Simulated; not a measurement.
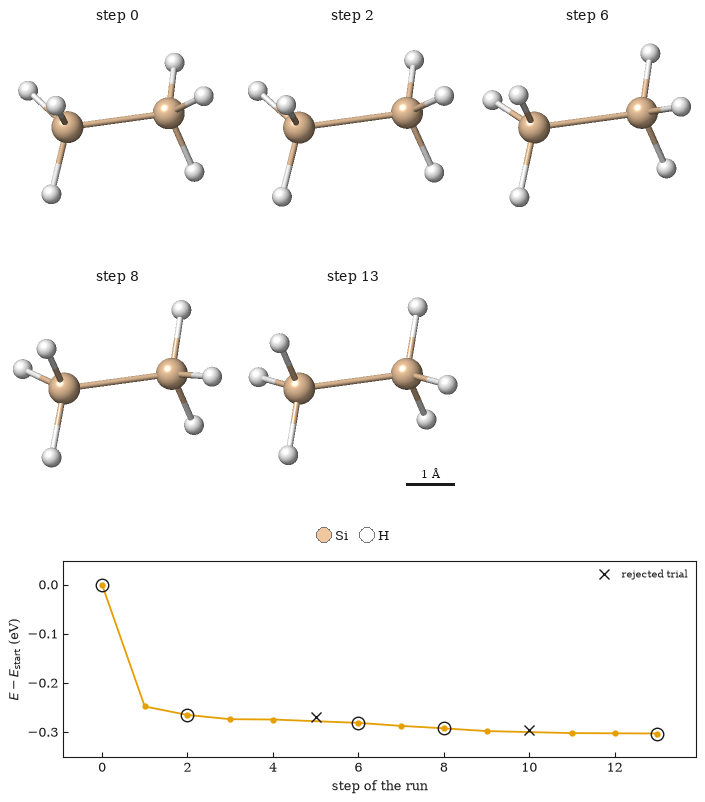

Frames of a relaxation of Si₂H₆, marked on the history of the run. A ball-and-stick model, seen at a tilt.

The run prepares the start of a later molecular dynamics calculation, from a guessed geometry.

All numbers below come from an electronic-structure code, RKS revPBE-D4/def2-SVP. (no spin polarisation; force threshold 0.02 eV/Å; at most 40 steps)

### Describe the path.

The energy falls by 0.303 eV in 11 accepted moves (13 points after the start). Largest force component: 0.88 eV/Å at the start, 0.0021 eV/Å at the end. The line search rejected the trial steps at points 5, 10 of the run, counted from 0. The forces were under the threshold at step 4 (counted from 0), but the run went on from there. The largest moves after the best rigid fit, 0.61 Å, are those of H atoms. By element the largest moves are H 0.61 Å, Si 0.07 Å. Some distances before and after: Si–Si 2.218 → 2.356 Å, H–Si 1.460 → 1.506 Å. Among other motions, groups turn about Si–Si by about 50°. Cost: 17 s on 1 thread of Arm Neoverse V2 (shared host), peak memory 0.11 GiB. From step 0 to 2: H atoms move most (0.12 Å), energy −0.265 eV. From step 2 to 6: H atoms move most (0.23 Å), energy −0.016 eV. From step 6 to 8: H atoms move most (0.19 Å), energy −0.011 eV. From step 8 to 13: H atoms move most (0.18 Å), energy −0.011 eV.
